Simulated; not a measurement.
Be4ZnSe

The calculation's input:

```
crystal:
  lattice:
    - [3.1182124159, -1.7861646965, 0.0064617468]
    - [3.1182124159, 1.7861646965, 0.0064617468]
    - [-0.028694346, 0.0, 6.2459610713]
  atoms:
    - { symbol: Be, position: [0.3568273283, 0.3568273283, 0.7996391459] }
    - { symbol: Be, position: [0.7467022108, 0.7467022108, 0.5945992131] }
    - { symbol: Be, position: [0.7428896713, 0.7428896713, 0.2800834601] }
    - { symbol: Be, position: [0.4064954006, 0.4064954006, 0.4550748874] }
    - { symbol: Zn, position: [0.0763311704, 0.0763311704, 0.4267325026] }
    - { symbol: Se, position: [0.6835508354, 0.6835508354, 0.9438697411] }
basis:
  ecutwfc: 420
kpoints:
  mp_grid: { grid: [10, 10, 6] }
hamiltonian:
  xc: pbe
scf:
  occupations: { method: gaussian, width: 0.1 }
output:
  forces: true
  stress: true
  eigenvalues: true
  write_density: true
  write_potential: true
  elf: true
  volumetric_format: npy
relax:
  adjacent_minimum: "off"
  f_tol: 0.01
  max_steps: 30
  cell: { stress_tol: 0.1, fix: [volume] }
```

Command:

```sh
dft run input.yaml --threads 1 --pin off --max-ram 2560MiB --backend cpu --events-out ev --progress --plain --runs-dir out
```

Below, planes, directions and counts refer to the conventional cell (a = 6.24 Å, b = 3.58 Å, c = 6.23 Å, α = 90.00°, β = 90.33°, γ = 90.00°).

The fields are those of the relaxed geometry.

Space group Cm; a cell that goes back to a database of computed crystals (as listed there, or changed since), not necessarily the ambient phase; a generated structure, not necessarily the stable one; changed on purpose from its base cell (volume × 0.88, shape and atoms relaxed); computed pressure about 13 GPa in this cell.

Computed with DFT PBE, scalar-relativistic, plane waves, PAW.

Question: Predict the valence pseudo-density and electron localisation function between the atoms.

Answer: Be–Zn (2.07 Å): the density is about 0.47 e/Å³ at the midpoint; the ELF is about 0.40 at the midpoint.
Be–Se (2.13 Å): the density is about 0.65 e/Å³ at the midpoint; the ELF peaks at about 0.85 between the atoms.
Be–Se (2.23 Å): ρ at the midpoint is about 0.58 e/Å³; the ELF peaks at about 0.90 between the atoms.

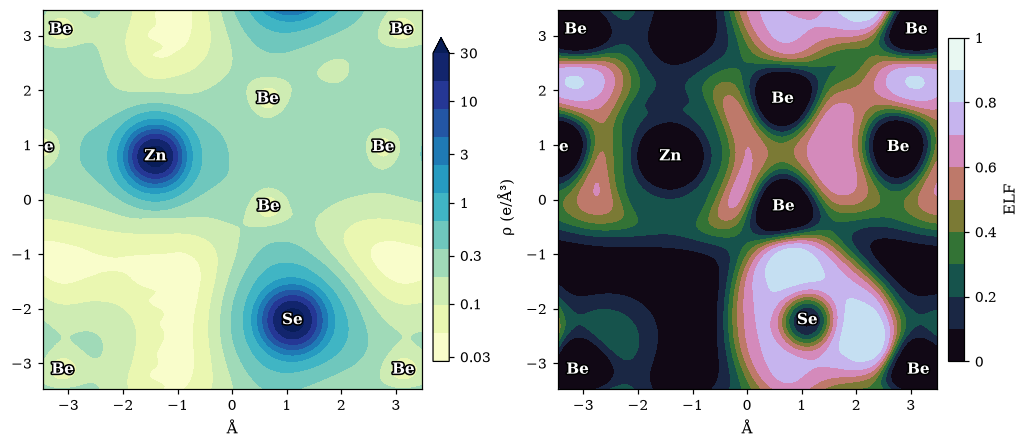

Computed valence pseudo-density and electron localisation function on the (010) plane of the conventional cell, in this order. 

Core electrons are frozen (PAW), and the valence fields are smoothed inside the atomic spheres.

Timing: the PBE fixed-volume relaxation behind this (6 atoms in its input) needed 5.1 min of wall time on one thread of Intel Xeon at 2.5 GHz (Skylake/Cascade Lake), with a peak memory of 0.56 GiB. The host was shared, and the program was a development build.
